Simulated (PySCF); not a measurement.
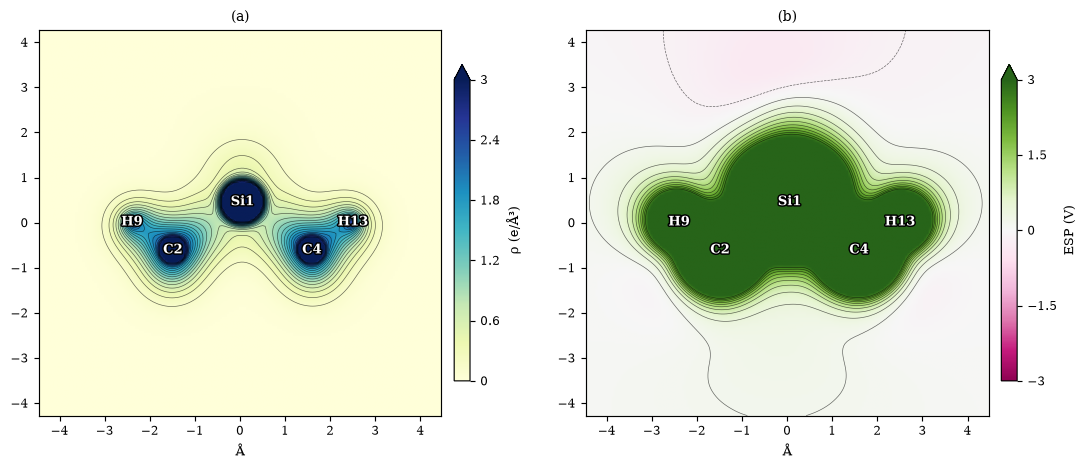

*C$_{3}$H$_{12}$SSi$_{2}$. (a) total electron density; (b) molecular electrostatic potential on the plane of atoms C2, Si1 and C4.*

Geometry: PBE0-D3(BJ)/def2-SVP.

Computed with PBE0/pcSseg-1, SCF density, gas phase, non-relativistic (PySCF 2.14.0).

Input file:

```
{"job": {"kind": "nmr", "xc": "PBE0", "basis": "pcSseg-1"}, "charge": 0, "multiplicity": 1}
Si     0.251882     0.242629     0.475208
C      1.267571    -1.110377    -0.336474
C      0.826678     0.557030     2.229885
C      0.319740     1.814876    -0.544592
S     -1.819295    -0.395228     0.694105
Si    -2.218074    -1.168500    -1.260090
H      0.952766    -1.295568    -1.375300
H      2.330217    -0.817960    -0.358561
H      1.180074    -2.055499     0.220675
H      1.863410     0.930578     2.232920
H      0.789454    -0.366912     2.826681
H      0.191493     1.308776     2.722996
H     -0.288913     2.607307    -0.082981
H     -0.054759     1.647924    -1.566053
H      1.358627     2.175351    -0.619090
H     -1.745269    -0.232650    -2.327158
H     -3.696224    -1.331320    -1.366235
H     -1.565717    -2.493546    -1.488198
```

Launched as:

```sh
OMP_NUM_THREADS=1 python probes_run.py task.json out
```

Describe what can be read from this map.

Answer. Atoms in the plane: Si, C and H.
C–Si (1.88 Å): the density is about 0.96 e/Å³ at the midpoint.
C–H (1.10 Å): the density is about 1.9 e/Å³ at the midpoint.
Outside the dense part of the molecule the potential is most negative (−0.4 V) near H11, which lies off the plane.

Cost: the PBE0/pcSseg-1 NMR shielding run behind this (18 atoms in its input) took 35 s (wall time) on one thread of Arm Neoverse V1, with a peak memory of 1.1 GiB. The host was shared, so the time is rough.
